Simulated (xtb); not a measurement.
# Energy and gradient calculation, with input and output: B₆H₄F₂ (charge −1)

B₆H₄F₂, charge −1, multiplicity 2, computed with GFN1-xTB (xtb 6.7.1).

The geometry is that of the parent species in another charge or spin state. The geometry comes from this level: GFN2-xTB.

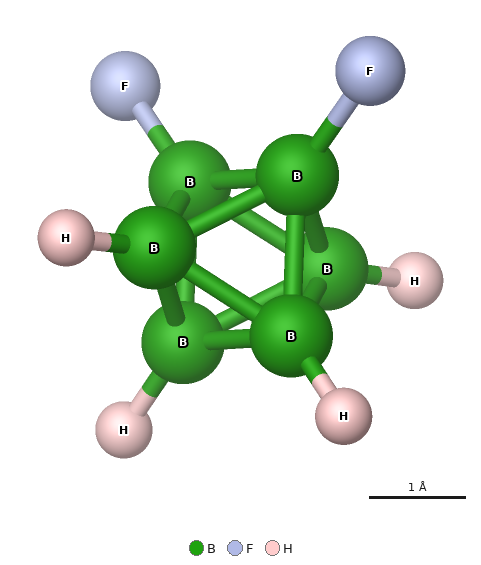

The structure as given in the input (ball-and-stick view, seen at a tilt).

## Input (struc.xyz)
```
12

B      0.31086     0.93679    -0.63525
B     -1.14191     0.41964     0.08869
B      0.29083     0.53597     1.00324
B     -0.33246    -0.99197     0.62833
B     -0.31244    -0.58833    -1.02193
B      1.12573    -0.45939    -0.09871
F      0.71375     2.14970    -1.44821
H     -2.30326     0.85984     0.18237
F      0.66795     1.23458     2.29237
H     -0.66945    -2.00025     1.28054
H     -0.62865    -1.17942    -2.07417
H      2.27905    -0.91717    -0.19726
```

## File .CHRG
```
-1
```

## File .UHF
```
1
```

Command:
```bash
xtb struc.xyz --json --gfn 1 --grad --parallel 1 | tee run.log
```

## Log
```
* xtb version 6.7.1
   ID    Z sym.   atoms
    1    5 B      1-6
    2    9 F      7, 9
    3    1 H      8, 10-12

           -------------------------------------------------
          |                Calculation Setup                |
           -------------------------------------------------

          program call               : xtb struc.xyz --json --gfn 1 --grad --parallel 1
          coordinate file            : struc.xyz
          omp threads                :                     1

           -------------------------------------------------
          |                 G F N 1 - x T B                 |
           -------------------------------------------------

      * Hamiltonian:
        H0-scaling (s, p, d)           1.850000    2.250000    2.000000
        zeta-weighting                 0.000000
      * Dispersion:
        s8                             2.400000
        a1                             0.630000
        a2                             5.000000
        s9                             0.000000
      * Repulsion:
        kExp                           1.500000
        rExp                           1.000000
      * Coulomb:
        alpha                          2.000000
        third order                    atomic
        anisotropic                    false
      * Halogen bond correction:
        rad-scale                      1.300000
        damping                        0.440000

          ...................................................
          :                      SETUP                      :
          :.................................................:
          :  # basis functions                  40          :
          :  # atomic orbitals                  40          :
          :  # shells                           24          :
          :  # electrons                        37          :
          :  # halogen bonds                     0          :
          :  max. iterations                   250          :
          :  Hamiltonian                  GFN1-xTB          :
          :  restarted?                      false          :
          :  GBSA solvation                  false          :
          :  PC potential                    false          :
          :  electronic temp.          300.0000000     K    :
          :  accuracy                    1.0000000          :
          :  -> integral cutoff          0.2500000E+02      :
          :  -> integral neglect         0.1000000E-07      :
          :  -> SCF convergence          0.1000000E-05 Eh   :
          :  -> wf. convergence          0.2000000E-04 e    :
          :  Broyden damping             0.4000000          :
          :  net charge                         -1          :
          :  unpaired electrons                  1          :
          ...................................................

 iter      E             dE          RMSdq      gap      omega  full diag
   1    -21.1612098 -0.211612E+02  0.111E+01    6.24       0.0  T
   2    -21.2764676 -0.115258E+00  0.643E+00    7.34       1.0  T
   3    -21.2774346 -0.966999E-03  0.136E+00    7.36       1.0  T
   4    -21.2795943 -0.215968E-02  0.226E-01    7.33       1.0  T
   5    -21.2797217 -0.127389E-03  0.424E-02    7.35       1.0  T
   6    -21.2797312 -0.952893E-05  0.116E-02    7.35       2.5  T
   7    -21.2797316 -0.389615E-06  0.192E-03    7.35      15.0  T
   8    -21.2797316 -0.219999E-07  0.136E-03    7.35      21.2  T
   9    -21.2797316 -0.389779E-08  0.677E-04    7.35      42.6  T
  10    -21.2797316 -0.124845E-08  0.215E-04    7.35     134.2  T
  11    -21.2797316 -0.206466E-09  0.248E-05    7.35    1162.8  T
  12    -21.2797316 -0.187583E-11  0.103E-06    7.35   27928.1  T

   *** convergence criteria satisfied after 12 iterations ***

         #    Occupation            Energy/Eh            Energy/eV
      -------------------------------------------------------------
         1        2.0000           -0.6163139             -16.7708
       ...           ...                  ...                  ...
        13        2.0000           -0.3223216              -8.7708
        14        2.0000           -0.2793824              -7.6024
        15        2.0000           -0.2770475              -7.5388
        16        2.0000           -0.2569667              -6.9924
        17        1.8710           -0.2182737              -5.9395
        18        1.8332           -0.2179878              -5.9318
        19        1.2958           -0.2156352              -5.8677 (HOMO)
        20                          0.0543948               1.4802 (LUMO)
        21                          0.0550234               1.4973
        22                          0.0641945               1.7468
        23                          0.0749385               2.0392
        24                          0.0810007               2.2041
       ...                                ...                  ...
        40                          0.9565639              26.0294
      -------------------------------------------------------------
                  HL-Gap            0.2700300 Eh            7.3479 eV
             Fermi-level           -0.1485398 Eh           -4.0420 eV

 SCC (total)                   0 d,  0 h,  0 min,  0.015 sec
 SCC setup                      ...        0 min,  0.000 sec (  0.736%)
 Dispersion                     ...        0 min,  0.000 sec (  0.353%)
 classical contributions        ...        0 min,  0.000 sec (  0.160%)
 integral evaluation            ...        0 min,  0.003 sec ( 21.927%)
 iterations                     ...        0 min,  0.005 sec ( 30.306%)
 molecular gradient             ...        0 min,  0.007 sec ( 45.026%)
 printout                       ...        0 min,  0.000 sec (  1.398%)

         :::::::::::::::::::::::::::::::::::::::::::::::::::::
         ::                     SUMMARY                     ::
         :::::::::::::::::::::::::::::::::::::::::::::::::::::
         :: total energy             -21.111875482536 Eh    ::
         :: gradient norm              0.185510766921 Eh/a0 ::
         :: HOMO-LUMO gap              7.347889193852 eV    ::
         ::.................................................::
         :: SCC energy               -21.279731644597 Eh    ::
         :: -> electrostatic           0.148903741659 Eh    ::
         :: repulsion energy           0.172310605156 Eh    ::
         :: dispersion energy         -0.004454443095 Eh    ::
         :: halogen bond corr.         0.000000000000 Eh    ::
         :: add. restraining           0.000000000000 Eh    ::
         :: total charge              -0.999999999988 e     ::
         :::::::::::::::::::::::::::::::::::::::::::::::::::::

           -------------------------------------------------
          |                Property Printout                |
           -------------------------------------------------

    * Orbital Energies and Occupations

         #    Occupation            Energy/Eh            Energy/eV
      -------------------------------------------------------------
         1        2.0000           -0.6163139             -16.7708
       ...           ...                  ...                  ...
         7        2.0000           -0.3558593              -9.6834
         8        2.0000           -0.3492216              -9.5028
         9        2.0000           -0.3345435              -9.1034
        10        2.0000           -0.3329842              -9.0610
        11        2.0000           -0.3305105              -8.9936
        12        2.0000           -0.3293434              -8.9619
        13        2.0000           -0.3223216              -8.7708
        14        2.0000           -0.2793824              -7.6024
        15        2.0000           -0.2770475              -7.5388
        16        2.0000           -0.2569667              -6.9924
        17        1.8710           -0.2182737              -5.9395
        18        1.8332           -0.2179878              -5.9318
        19        1.2958           -0.2156352              -5.8677 (HOMO)
        20                          0.0543948               1.4802 (LUMO)
        21                          0.0550234               1.4973
        22                          0.0641945               1.7468
        23                          0.0749385               2.0392
        24                          0.0810007               2.2041
        25                          0.0951364               2.5888
        26                          0.0954517               2.5974
        27                          0.1002624               2.7283
        28                          0.1322117               3.5977
        29                          0.2347297               6.3873
        30                          0.3119909               8.4897
       ...                                ...                  ...
        40                          0.9565639              26.0294
      -------------------------------------------------------------
                  HL-Gap            0.2700300 Eh            7.3479 eV
             Fermi-level           -0.1485398 Eh           -4.0420 eV

  Mulliken/CM5 charges         n(s)   n(p)   n(d)
     1B     0.26258  0.22148   0.918  1.820  0.000
     2B    -0.09090 -0.18522   0.958  2.133  0.000
     3B     0.26267  0.22151   0.918  1.820  0.000
     4B    -0.00054 -0.09571   0.953  2.047  0.000
     5B    -0.00038 -0.09547   0.954  2.047  0.000
     6B    -0.09096 -0.18544   0.958  2.133  0.000
     7F    -0.41901 -0.38213   1.867  5.552  0.000
     8H    -0.12373 -0.02677   1.124  0.000  0.000
     9F    -0.41875 -0.38179   1.867  5.552  0.000
    10H    -0.12862 -0.03189   1.129  0.000  0.000
    11H    -0.12875 -0.03211   1.129  0.000  0.000
    12H    -0.12360 -0.02645   1.124  0.000  0.000

Wiberg/Mayer (AO) data.
largest (>0.10) Wiberg bond orders for each atom

 ---------------------------------------------------------------------------
     #   Z sym  total        # sym  WBO       # sym  WBO       # sym  WBO
 ---------------------------------------------------------------------------
     1   5 B    3.307 --     7 F    0.810     6 B    0.620     2 B    0.620
                             5 B    0.570     3 B    0.558
     2   5 B    3.598 --     8 H    0.940     5 B    0.630     4 B    0.630
                             1 B    0.620     3 B    0.620     6 B    0.105
     3   5 B    3.307 --     9 F    0.810     6 B    0.620     2 B    0.620
                             4 B    0.570     1 B    0.558
     4   5 B    3.476 --    10 H    0.938     2 B    0.630     6 B    0.629
                             5 B    0.575     3 B    0.570
     5   5 B    3.476 --    11 H    0.938     2 B    0.630     6 B    0.629
                             4 B    0.575     1 B    0.570
     6   5 B    3.598 --    12 H    0.940     5 B    0.629     4 B    0.629
                             1 B    0.620     3 B    0.620     2 B    0.105
     7   9 F    0.901 --     1 B    0.810
     8   1 H    0.979 --     2 B    0.940
     9   9 F    0.901 --     3 B    0.810
    10   1 H    0.977 --     4 B    0.938
    11   1 H    0.977 --     5 B    0.938
    12   1 H    0.979 --     6 B    0.940
 ---------------------------------------------------------------------------

Topologies differ in total number of bonds
Writing topology from bond orders to xtbtopo.mol

 dipole moment from electron density (au)
     X       Y       Z
  -0.3996  -0.9813  -0.2426  total (Debye):    2.763

           -------------------------------------------------
          | TOTAL ENERGY              -21.111875482536 Eh   |
          | GRADIENT NORM               0.185510766921 Eh/α |
          | HOMO-LUMO GAP               7.347889193852 eV   |
           -------------------------------------------------

------------------------------------------------------------------------
------------------------------------------------------------------------
 total:
 *  cpu-time:     0 d,  0 h,  0 min,  0.024 sec
 * ratio c/w:     1.000 speedup
 SCF:
 *  cpu-time:     0 d,  0 h,  0 min,  0.015 sec
 * ratio c/w:     1.000 speedup
```

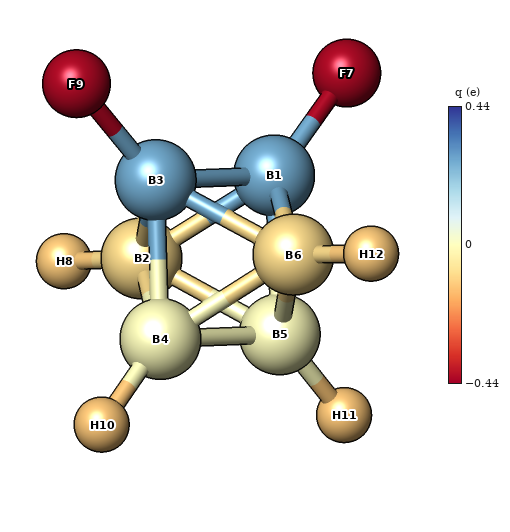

Mulliken charges, as the colour of each atom (ball-and-stick view, seen at a tilt; atoms are numbered from 1 in the order of the input). By element: B −0.09 to +0.26, F −0.42 and H −0.13 to −0.12 e.

## Key numbers

- outcome: converged
- electrons treated: 37
- total energy: −21.111875 hartree
- dispersion energy: −0.004454 hartree
- basis functions: 40
- largest force: 4.234 eV/Å
- hardware: 1 thread of Intel Xeon @ 2.50GHz (Skylake/Cascade Lake), 128 GiB of memory available, shared host
- peak memory: 0.07 GiB
